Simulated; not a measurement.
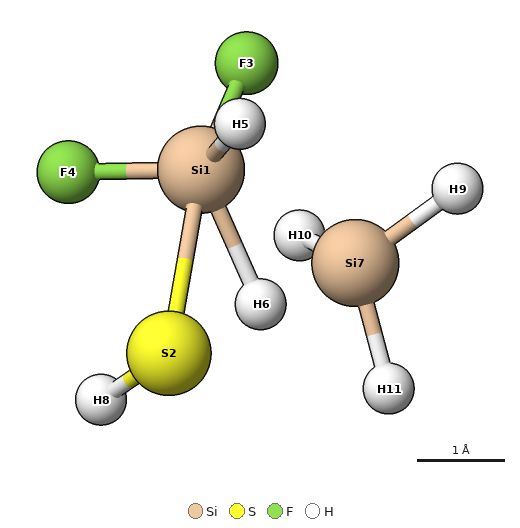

*The structure as given in the input (ball-and-stick view, seen at a tilt; atoms are numbered from 1 in the order of the input).*

Bond lengths as drawn: F–Si 1.62 to 1.65 Å, H–S 1.35 Å, H–Si 1.47 to 1.70 Å and S–Si 2.43 Å.

# Molecular dynamics, with input and output: Si₂H₆SF₂ (part 1 of 5)

The run: molecular dynamics of Si₂H₆SF₂. Method and program: RKS PBE0-D4/def2-SVP.

It belongs to a series of runs on one base structure; here: dynamics from the highest image of the converged band. Figures and captions count atoms from 1; the log counts them from 0 in places.

## What the program printed
```
Engine: dft, x86_64-unknown-linux-gnu
Functional definition: PBE0
  parameter a = 0.25
  parameter kappa = 0.804
  parameter beta = 0.06672455060314922
  exchange = (1 - a)*pbe_x(kappa = kappa, mu = beta*pi^2/3) + a*exact_x
  correlation = pbe_c(beta = beta)
1125 factors; integrals over basis functions are off by at most 5.6e-4 eV
mean field evaluation 1: about -32092.2359 eV, gradient 3.9e1 eV
mean field evaluation 2: about -32089.2265 eV, gradient 6.0e1 eV
mean field evaluation 4: about -32094.6894 eV, gradient 1.6e0 eV
mean field evaluation 8: about -32094.7044 eV, gradient 7.5e-2 eV
mean field evaluation 16: about -32094.7044 eV, gradient 1.7e-5 eV
mean field -32094.70440325 eV, -1179.4586322474 hartree, gradient 1.7e-5 eV, S^2 0.000000; 0 other end points of the search recorded, 0 dependent functions left out
the calculation of the forces begins
reference -32094.70442995 eV, -1179.4586332286 hartree; 34, 34 occupied and 78, 78 virtual orbitals, 1125 factors
md step     0: t =     0.00 fs  T =   100.0 K  F+E_penalty+E_count = -32094.94373586 eV  E_kin = 0.116334 eV  conserved = -32094.82740186 eV  (26 SCF iters)
these checks for a lower state are left out or cut short: starts, cluster_reference, orbital_swaps, neighbouring_geometries, increment
1125 factors; integrals over basis functions are off by at most 5.5e-4 eV
mean field -32094.70279841 eV, -1179.4585732708 hartree, gradient 2.4e-5 eV, S^2 0.000000; 0 other end points of the search recorded, 0 dependent functions left out
the calculation of the forces begins
reference -32094.70282515 eV, -1179.4585742533 hartree; 34, 34 occupied and 78, 78 virtual orbitals, 1125 factors
md step     1: t =     0.50 fs  T =    98.6 K  F+E_penalty+E_count = -32094.94206993 eV  E_kin = 0.114688 eV  conserved = -32094.82738181 eV  (24 SCF iters)
[... from here on the SCF iterations and repeated set-up lines of each step are left out, up to the last step ...]
md step     2: t =     1.00 fs  T =    94.6 K  F+E_penalty+E_count = -32094.93737570 eV  E_kin = 0.110050 eV  conserved = -32094.82732549 eV  (24 SCF iters)
md step     3: t =     1.50 fs  T =    88.8 K  F+E_penalty+E_count = -32094.93053898 eV  E_kin = 0.103295 eV  conserved = -32094.82724430 eV  (24 SCF iters)
md step     4: t =     2.00 fs  T =    82.2 K  F+E_penalty+E_count = -32094.92283084 eV  E_kin = 0.095674 eV  conserved = -32094.82715714 eV  (24 SCF iters)
md step     5: t =     2.50 fs  T =    76.1 K  F+E_penalty+E_count = -32094.91561463 eV  E_kin = 0.088530 eV  conserved = -32094.82708494 eV  (24 SCF iters)
md step     6: t =     3.00 fs  T =    71.3 K  F+E_penalty+E_count = -32094.91002014 eV  E_kin = 0.082975 eV  conserved = -32094.82704475 eV  (22 SCF iters)
md step     7: t =     3.50 fs  T =    68.5 K  F+E_penalty+E_count = -32094.90667844 eV  E_kin = 0.079634 eV  conserved = -32094.82704472 eV  (23 SCF iters)
md step     8: t =     4.00 fs  T =    67.5 K  F+E_penalty+E_count = -32094.90559615 eV  E_kin = 0.078515 eV  conserved = -32094.82708148 eV  (23 SCF iters)
md step     9: t =     4.50 fs  T =    68.0 K  F+E_penalty+E_count = -32094.90620365 eV  E_kin = 0.079061 eV  conserved = -32094.82714257 eV  (23 SCF iters)
md step    10: t =     5.00 fs  T =    69.1 K  F+E_penalty+E_count = -32094.90754832 eV  E_kin = 0.080338 eV  conserved = -32094.82721051 eV  (23 SCF iters)
md step    11: t =     5.50 fs  T =    69.9 K  F+E_penalty+E_count = -32094.90856465 eV  E_kin = 0.081297 eV  conserved = -32094.82726815 eV  (23 SCF iters)
md step    12: t =     6.00 fs  T =    69.7 K  F+E_penalty+E_count = -32094.90833954 eV  E_kin = 0.081036 eV  conserved = -32094.82730370 eV  (23 SCF iters)
md step    13: t =     6.50 fs  T =    67.9 K  F+E_penalty+E_count = -32094.90630567 eV  E_kin = 0.078995 eV  conserved = -32094.82731113 eV  (23 SCF iters)
md step    14: t =     7.00 fs  T =    64.5 K  F+E_penalty+E_count = -32094.90233646 eV  E_kin = 0.075045 eV  conserved = -32094.82729119 eV  (23 SCF iters)
md step    15: t =     7.50 fs  T =    59.7 K  F+E_penalty+E_count = -32094.89673847 eV  E_kin = 0.069489 eV  conserved = -32094.82724958 eV  (22 SCF iters)
md step    16: t =     8.00 fs  T =    54.1 K  F+E_penalty+E_count = -32094.89016336 eV  E_kin = 0.062968 eV  conserved = -32094.82719508 eV  (23 SCF iters)
md step    17: t =     8.50 fs  T =    48.4 K  F+E_penalty+E_count = -32094.88346847 eV  E_kin = 0.056330 eV  conserved = -32094.82713806 eV  (23 SCF iters)
md step    18: t =     9.00 fs  T =    43.4 K  F+E_penalty+E_count = -32094.87755449 eV  E_kin = 0.050466 eV  conserved = -32094.82708885 eV  (22 SCF iters)
md step    19: t =     9.50 fs  T =    39.7 K  F+E_penalty+E_count = -32094.87320580 eV  E_kin = 0.046151 eV  conserved = -32094.82705440 eV  (23 SCF iters)
md step    20: t =    10.00 fs  T =    37.8 K  F+E_penalty+E_count = -32094.87096412 eV  E_kin = 0.043923 eV  conserved = -32094.82704079 eV  (23 SCF iters)
md step    21: t =    10.50 fs  T =    37.8 K  F+E_penalty+E_count = -32094.87104384 eV  E_kin = 0.043995 eV  conserved = -32094.82704907 eV  (23 SCF iters)
md step    22: t =    11.00 fs  T =    39.7 K  F+E_penalty+E_count = -32094.87331607 eV  E_kin = 0.046240 eV  conserved = -32094.82707596 eV  (26 SCF iters)
md step    23: t =    11.50 fs  T =    43.2 K  F+E_penalty+E_count = -32094.87736234 eV  E_kin = 0.050248 eV  conserved = -32094.82711396 eV  (24 SCF iters)
md step    24: t =    12.00 fs  T =    47.7 K  F+E_penalty+E_count = -32094.88259390 eV  E_kin = 0.055441 eV  conserved = -32094.82715283 eV  (24 SCF iters)
md step    25: t =    12.50 fs  T =    52.6 K  F+E_penalty+E_count = -32094.88841204 eV  E_kin = 0.061230 eV  conserved = -32094.82718220 eV  (26 SCF iters)
md step    26: t =    13.00 fs  T =    57.7 K  F+E_penalty+E_count = -32094.89437064 eV  E_kin = 0.067176 eV  conserved = -32094.82719444 eV  (25 SCF iters)
md step    27: t =    13.50 fs  T =    62.8 K  F+E_penalty+E_count = -32094.90029384 eV  E_kin = 0.073108 eV  conserved = -32094.82718613 eV  (26 SCF iters)
md step    28: t =    14.00 fs  T =    68.0 K  F+E_penalty+E_count = -32094.90631727 eV  E_kin = 0.079155 eV  conserved = -32094.82716241 eV  (26 SCF iters)
md step    29: t =    14.50 fs  T =    73.7 K  F+E_penalty+E_count = -32094.91282842 eV  E_kin = 0.085698 eV  conserved = -32094.82713004 eV  (26 SCF iters)
md step    30: t =    15.00 fs  T =    80.2 K  F+E_penalty+E_count = -32094.92034916 eV  E_kin = 0.093251 eV  conserved = -32094.82709834 eV  (26 SCF iters)
md step    31: t =    15.50 fs  T =    88.0 K  F+E_penalty+E_count = -32094.92939696 eV  E_kin = 0.102323 eV  conserved = -32094.82707346 eV  (30 SCF iters)
md step    32: t =    16.00 fs  T =    97.4 K  F+E_penalty+E_count = -32094.94038962 eV  E_kin = 0.113332 eV  conserved = -32094.82705734 eV  (29 SCF iters)
md step    33: t =    16.50 fs  T =   108.8 K  F+E_penalty+E_count = -32094.95361783 eV  E_kin = 0.126570 eV  conserved = -32094.82704781 eV  (29 SCF iters)
md step    34: t =    17.00 fs  T =   122.3 K  F+E_penalty+E_count = -32094.96927631 eV  E_kin = 0.142234 eV  conserved = -32094.82704251 eV  (28 SCF iters)
md step    35: t =    17.50 fs  T =   137.9 K  F+E_penalty+E_count = -32094.98750429 eV  E_kin = 0.160463 eV  conserved = -32094.82704176 eV  (29 SCF iters)
md step    36: t =    18.00 fs  T =   155.9 K  F+E_penalty+E_count = -32095.00838693 eV  E_kin = 0.181336 eV  conserved = -32094.82705105 eV  (29 SCF iters)
md step    37: t =    18.50 fs  T =   176.1 K  F+E_penalty+E_count = -32095.03188605 eV  E_kin = 0.204807 eV  conserved = -32094.82707951 eV  (29 SCF iters)
md step    38: t =    19.00 fs  T =   198.2 K  F+E_penalty+E_count = -32095.05771151 eV  E_kin = 0.230573 eV  conserved = -32094.82713867 eV  (29 SCF iters)
md step    39: t =    19.50 fs  T =   221.7 K  F+E_penalty+E_count = -32095.08516737 eV  E_kin = 0.257931 eV  conserved = -32094.82723660 eV  (29 SCF iters)
md step    40: t =    20.00 fs  T =   245.6 K  F+E_penalty+E_count = -32095.11304274 eV  E_kin = 0.285668 eV  conserved = -32094.82737469 eV  (30 SCF iters)
md step    41: t =    20.50 fs  T =   268.3 K  F+E_penalty+E_count = -32095.13961902 eV  E_kin = 0.312080 eV  conserved = -32094.82753918 eV  (27 SCF iters)
md step    42: t =    21.00 fs  T =   288.1 K  F+E_penalty+E_count = -32095.16289240 eV  E_kin = 0.335195 eV  conserved = -32094.82769739 eV  (29 SCF iters)
md step    43: t =    21.50 fs  T =   303.7 K  F+E_penalty+E_count = -32095.18108135 eV  E_kin = 0.353287 eV  conserved = -32094.82779468 eV  (29 SCF iters)
md step    44: t =    22.00 fs  T =   314.3 K  F+E_penalty+E_count = -32095.19342458 eV  E_kin = 0.365658 eV  conserved = -32094.82776612 eV  (29 SCF iters)
md step    45: t =    22.50 fs  T =   321.1 K  F+E_penalty+E_count = -32095.20108435 eV  E_kin = 0.373516 eV  conserved = -32094.82756798 eV  (28 SCF iters)
md step    46: t =    23.00 fs  T =   327.1 K  F+E_penalty+E_count = -32095.20770256 eV  E_kin = 0.380484 eV  conserved = -32094.82721864 eV  (29 SCF iters)
md step    47: t =    23.50 fs  T =   337.1 K  F+E_penalty+E_count = -32095.21900778 eV  E_kin = 0.392182 eV  conserved = -32094.82682597 eV  (29 SCF iters)
md step    48: t =    24.00 fs  T =   356.4 K  F+E_penalty+E_count = -32095.24112529 eV  E_kin = 0.414561 eV  conserved = -32094.82656419 eV  (29 SCF iters)
md step    49: t =    24.50 fs  T =   388.1 K  F+E_penalty+E_count = -32095.27802680 eV  E_kin = 0.451448 eV  conserved = -32094.82657847 eV  (29 SCF iters)
md step    50: t =    25.00 fs  T =   432.0 K  F+E_penalty+E_count = -32095.32945026 eV  E_kin = 0.502560 eV  conserved = -32094.82689035 eV  (29 SCF iters, 3 dispersion substeps)
md step    51: t =    25.50 fs  T =   484.2 K  F+E_penalty+E_count = -32095.39063420 eV  E_kin = 0.563255 eV  conserved = -32094.82737932 eV  (28 SCF iters, 3 dispersion substeps)
md step    52: t =    26.00 fs  T =   538.3 K  F+E_penalty+E_count = -32095.45412219 eV  E_kin = 0.626264 eV  conserved = -32094.82785799 eV  (29 SCF iters, 3 dispersion substeps)
md step    53: t =    26.50 fs  T =   588.3 K  F+E_penalty+E_count = -32095.51255168 eV  E_kin = 0.684374 eV  conserved = -32094.82817742 eV  (29 SCF iters, 3 dispersion substeps)
md step    54: t =    27.00 fs  T =   629.8 K  F+E_penalty+E_count = -32095.56091379 eV  E_kin = 0.732631 eV  conserved = -32094.82828323 eV  (28 SCF iters, 3 dispersion substeps)
md step    55: t =    27.50 fs  T =   661.2 K  F+E_penalty+E_count = -32095.59744043 eV  E_kin = 0.769235 eV  conserved = -32094.82820549 eV  (29 SCF iters, 3 dispersion substeps)
md step    56: t =    28.00 fs  T =   683.6 K  F+E_penalty+E_count = -32095.62322872 eV  E_kin = 0.795216 eV  conserved = -32094.82801276 eV  (30 SCF iters, 3 dispersion substeps)
md step    57: t =    28.50 fs  T =   699.2 K  F+E_penalty+E_count = -32095.64123704 eV  E_kin = 0.813463 eV  conserved = -32094.82777447 eV  (30 SCF iters, 3 dispersion substeps)
md step    58: t =    29.00 fs  T =   711.5 K  F+E_penalty+E_count = -32095.65524098 eV  E_kin = 0.827703 eV  conserved = -32094.82753768 eV  (30 SCF iters, 3 dispersion substeps)
md step    59: t =    29.50 fs  T =   723.6 K  F+E_penalty+E_count = -32095.66907278 eV  E_kin = 0.841743 eV  conserved = -32094.82733007 eV  (29 SCF iters, 3 dispersion substeps)
md step    60: t =    30.00 fs  T =   738.4 K  F+E_penalty+E_count = -32095.68616764 eV  E_kin = 0.859004 eV  conserved = -32094.82716384 eV  (27 SCF iters, 3 dispersion substeps)
md step    61: t =    30.50 fs  T =   758.4 K  F+E_penalty+E_count = -32095.70932782 eV  E_kin = 0.882281 eV  conserved = -32094.82704722 eV  (29 SCF iters, 3 dispersion substeps)
md step    62: t =    31.00 fs  T =   785.3 K  F+E_penalty+E_count = -32095.74056451 eV  E_kin = 0.913575 eV  conserved = -32094.82698915 eV  (29 SCF iters, 3 dispersion substeps)
md step    63: t =    31.50 fs  T =   820.0 K  F+E_penalty+E_count = -32095.78093459 eV  E_kin = 0.953934 eV  conserved = -32094.82700018 eV  (29 SCF iters, 3 dispersion substeps)
md step    64: t =    32.00 fs  T =   862.4 K  F+E_penalty+E_count = -32095.83035178 eV  E_kin = 1.003260 eV  conserved = -32094.82709181 eV  (29 SCF iters, 3 dispersion substeps)
md step    65: t =    32.50 fs  T =   911.3 K  F+E_penalty+E_count = -32095.88740665 eV  E_kin = 1.060138 eV  conserved = -32094.82726858 eV  (30 SCF iters, 3 dispersion substeps)
md step    66: t =    33.00 fs  T =   964.3 K  F+E_penalty+E_count = -32095.94929349 eV  E_kin = 1.121772 eV  conserved = -32094.82752147 eV  (29 SCF iters, 3 dispersion substeps)
md step    67: t =    33.50 fs  T =  1017.9 K  F+E_penalty+E_count = -32096.01196193 eV  E_kin = 1.184144 eV  conserved = -32094.82781841 eV  (29 SCF iters, 3 dispersion substeps)
md step    68: t =    34.00 fs  T =  1068.1 K  F+E_penalty+E_count = -32096.07062237 eV  E_kin = 1.242523 eV  conserved = -32094.82809946 eV  (29 SCF iters, 3 dispersion substeps)
md step    69: t =    34.50 fs  T =  1110.9 K  F+E_penalty+E_count = -32096.12066814 eV  E_kin = 1.292386 eV  conserved = -32094.82828264 eV  (29 SCF iters, 3 dispersion substeps)
md step    70: t =    35.00 fs  T =  1143.8 K  F+E_penalty+E_count = -32096.15891786 eV  E_kin = 1.330631 eV  conserved = -32094.82828682 eV  (29 SCF iters, 3 dispersion substeps)
md step    71: t =    35.50 fs  T =  1166.3 K  F+E_penalty+E_count = -32096.18482131 eV  E_kin = 1.356746 eV  conserved = -32094.82807504 eV  (29 SCF iters, 3 dispersion substeps)
md step    72: t =    36.00 fs  T =  1180.5 K  F+E_penalty+E_count = -32096.20100185 eV  E_kin = 1.373304 eV  conserved = -32094.82769754 eV  (29 SCF iters, 3 dispersion substeps)
md step    73: t =    36.50 fs  T =  1190.7 K  F+E_penalty+E_count = -32096.21251517 eV  E_kin = 1.385210 eV  conserved = -32094.82730517 eV  (29 SCF iters, 3 dispersion substeps)
md step    74: t =    37.00 fs  T =  1201.4 K  F+E_penalty+E_count = -32096.22472278 eV  E_kin = 1.397640 eV  conserved = -32094.82708244 eV  (29 SCF iters, 3 dispersion substeps)
md step    75: t =    37.50 fs  T =  1215.1 K  F+E_penalty+E_count = -32096.24070463 eV  E_kin = 1.413565 eV  conserved = -32094.82713944 eV  (28 SCF iters, 3 dispersion substeps)
md step    76: t =    38.00 fs  T =  1231.2 K  F+E_penalty+E_count = -32096.25973208 eV  E_kin = 1.432293 eV  conserved = -32094.82743935 eV  (28 SCF iters, 3 dispersion substeps)
md step    77: t =    38.50 fs  T =  1246.4 K  F+E_penalty+E_count = -32096.27778567 eV  E_kin = 1.449958 eV  conserved = -32094.82782729 eV  (28 SCF iters, 3 dispersion substeps)
md step    78: t =    39.00 fs  T =  1256.4 K  F+E_penalty+E_count = -32096.28971260 eV  E_kin = 1.461578 eV  conserved = -32094.82813426 eV  (28 SCF iters, 3 dispersion substeps)
md step    79: t =    39.50 fs  T =  1257.9 K  F+E_penalty+E_count = -32096.29160188 eV  E_kin = 1.463337 eV  conserved = -32094.82826466 eV  (25 SCF iters, 3 dispersion substeps)
md step    80: t =    40.00 fs  T =  1249.8 K  F+E_penalty+E_count = -32096.28213196 eV  E_kin = 1.453913 eV  conserved = -32094.82821937 eV  (28 SCF iters, 3 dispersion substeps)
md step    81: t =    40.50 fs  T =  1233.1 K  F+E_penalty+E_count = -32096.26257380 eV  E_kin = 1.434519 eV  conserved = -32094.82805521 eV  (29 SCF iters, 3 dispersion substeps)
md step    82: t =    41.00 fs  T =  1210.4 K  F+E_penalty+E_count = -32096.23595268 eV  E_kin = 1.408113 eV  conserved = -32094.82783988 eV  (29 SCF iters, 3 dispersion substeps)
md step    83: t =    41.50 fs  T =  1184.9 K  F+E_penalty+E_count = -32096.20603043 eV  E_kin = 1.378406 eV  conserved = -32094.82762411 eV  (29 SCF iters, 3 dispersion substeps)
md step    84: t =    42.00 fs  T =  1159.7 K  F+E_penalty+E_count = -32096.17652581 eV  E_kin = 1.349090 eV  conserved = -32094.82743542 eV  (29 SCF iters, 3 dispersion substeps)
md step    85: t =    42.50 fs  T =  1137.6 K  F+E_penalty+E_count = -32096.15067331 eV  E_kin = 1.323388 eV  conserved = -32094.82728561 eV  (29 SCF iters, 3 dispersion substeps)
md step    86: t =    43.00 fs  T =  1120.8 K  F+E_penalty+E_count = -32096.13103192 eV  E_kin = 1.303854 eV  conserved = -32094.82717833 eV  (29 SCF iters, 3 dispersion substeps)
md step    87: t =    43.50 fs  T =  1110.9 K  F+E_penalty+E_count = -32096.11941410 eV  E_kin = 1.292299 eV  conserved = -32094.82711522 eV  (29 SCF iters, 3 dispersion substeps)
md step    88: t =    44.00 fs  T =  1108.6 K  F+E_penalty+E_count = -32096.11683815 eV  E_kin = 1.289735 eV  conserved = -32094.82710280 eV  (29 SCF iters, 3 dispersion substeps)
md step    89: t =    44.50 fs  T =  1114.3 K  F+E_penalty+E_count = -32096.12344542 eV  E_kin = 1.296299 eV  conserved = -32094.82714682 eV  (29 SCF iters, 3 dispersion substeps)
md step    90: t =    45.00 fs  T =  1127.1 K  F+E_penalty+E_count = -32096.13840117 eV  E_kin = 1.311147 eV  conserved = -32094.82725368 eV  (29 SCF iters, 3 dispersion substeps)
md step    91: t =    45.50 fs  T =  1145.3 K  F+E_penalty+E_count = -32096.15980105 eV  E_kin = 1.332375 eV  conserved = -32094.82742619 eV  (29 SCF iters, 3 dispersion substeps)
md step    92: t =    46.00 fs  T =  1166.5 K  F+E_penalty+E_count = -32096.18465512 eV  E_kin = 1.357001 eV  conserved = -32094.82765368 eV  (29 SCF iters, 3 dispersion substeps)
md step    93: t =    46.50 fs  T =  1187.2 K  F+E_penalty+E_count = -32096.20906377 eV  E_kin = 1.381156 eV  conserved = -32094.82790755 eV  (28 SCF iters, 3 dispersion substeps)
md step    94: t =    47.00 fs  T =  1203.9 K  F+E_penalty+E_count = -32096.22868999 eV  E_kin = 1.400556 eV  conserved = -32094.82813367 eV  (28 SCF iters, 3 dispersion substeps)
md step    95: t =    47.50 fs  T =  1213.2 K  F+E_penalty+E_count = -32096.23961604 eV  E_kin = 1.411362 eV  conserved = -32094.82825448 eV  (28 SCF iters, 3 dispersion substeps)
md step    96: t =    48.00 fs  T =  1213.2 K  F+E_penalty+E_count = -32096.23953171 eV  E_kin = 1.411343 eV  conserved = -32094.82818884 eV  (28 SCF iters, 3 dispersion substeps)
md step    97: t =    48.50 fs  T =  1204.3 K  F+E_penalty+E_count = -32096.22893838 eV  E_kin = 1.401041 eV  conserved = -32094.82789703 eV  (25 SCF iters, 3 dispersion substeps)
md step    98: t =    49.00 fs  T =  1189.9 K  F+E_penalty+E_count = -32096.21172462 eV  E_kin = 1.384298 eV  conserved = -32094.82742617 eV  (28 SCF iters, 3 dispersion substeps)
md step    99: t =    49.50 fs  T =  1175.5 K  F+E_penalty+E_count = -32096.19442920 eV  E_kin = 1.367494 eV  conserved = -32094.82693511 eV  (28 SCF iters, 3 dispersion substeps)
md step   100: t =    50.00 fs  T =  1166.8 K  F+E_penalty+E_count = -32096.18396836 eV  E_kin = 1.357341 eV  conserved = -32094.82662751 eV  (29 SCF iters, 3 dispersion substeps)
md step   101: t =    50.50 fs  T =  1167.4 K  F+E_penalty+E_count = -32096.18471275 eV  E_kin = 1.358068 eV  conserved = -32094.82664429 eV  (27 SCF iters, 3 dispersion substeps)
md step   102: t =    51.00 fs  T =  1177.3 K  F+E_penalty+E_count = -32096.19650535 eV  E_kin = 1.369548 eV  conserved = -32094.82695740 eV  (29 SCF iters, 3 dispersion substeps)
md step   103: t =    51.50 fs  T =  1192.7 K  F+E_penalty+E_count = -32096.21492404 eV  E_kin = 1.387509 eV  conserved = -32094.82741472 eV  (28 SCF iters, 3 dispersion substeps)
md step   104: t =    52.00 fs  T =  1208.3 K  F+E_penalty+E_count = -32096.23346939 eV  E_kin = 1.405643 eV  conserved = -32094.82782620 eV  (28 SCF iters, 3 dispersion substeps)
md step   105: t =    52.50 fs  T =  1219.1 K  F+E_penalty+E_count = -32096.24629802 eV  E_kin = 1.418230 eV  conserved = -32094.82806757 eV  (28 SCF iters, 3 dispersion substeps)
md step   106: t =    53.00 fs  T =  1222.3 K  F+E_penalty+E_count = -32096.25006458 eV  E_kin = 1.421954 eV  conserved = -32094.82811088 eV  (29 SCF iters, 3 dispersion substeps)
md step   107: t =    53.50 fs  T =  1217.5 K  F+E_penalty+E_count = -32096.24439554 eV  E_kin = 1.416401 eV  conserved = -32094.82799428 eV  (29 SCF iters, 3 dispersion substeps)
md step   108: t =    54.00 fs  T =  1206.5 K  F+E_penalty+E_count = -32096.23135103 eV  E_kin = 1.403569 eV  conserved = -32094.82778212 eV  (28 SCF iters, 3 dispersion substeps)
md step   109: t =    54.50 fs  T =  1192.2 K  F+E_penalty+E_count = -32096.21446999 eV  E_kin = 1.386935 eV  conserved = -32094.82753503 eV  (28 SCF iters, 3 dispersion substeps)
md step   110: t =    55.00 fs  T =  1178.1 K  F+E_penalty+E_count = -32096.19784281 eV  E_kin = 1.370544 eV  conserved = -32094.82729894 eV  (28 SCF iters, 3 dispersion substeps)
md step   111: t =    55.50 fs  T =  1167.6 K  F+E_penalty+E_count = -32096.18538532 eV  E_kin = 1.358280 eV  conserved = -32094.82710494 eV  (28 SCF iters, 3 dispersion substeps)
md step   112: t =    56.00 fs  T =  1163.3 K  F+E_penalty+E_count = -32096.18032368 eV  E_kin = 1.353349 eV  conserved = -32094.82697426 eV  (28 SCF iters, 3 dispersion substeps)
md step   113: t =    56.50 fs  T =  1167.3 K  F+E_penalty+E_count = -32096.18483595 eV  E_kin = 1.357914 eV  conserved = -32094.82692178 eV  (29 SCF iters, 3 dispersion substeps)
```

The PBE0-D4/def2-SVP dynamics run behind this (11 atoms in its input) took 6.3 min (wall time) on 2 threads of Intel Xeon 6975P-C (Granite Rapids), with a peak memory of 0.27 GiB. The command was `dft run input.yaml --threads 2 --pin off --max-ram 3072MiB --backend cpu --events-out ev --progress --plain --runs-dir out`. The host was shared, and the program was a development build.
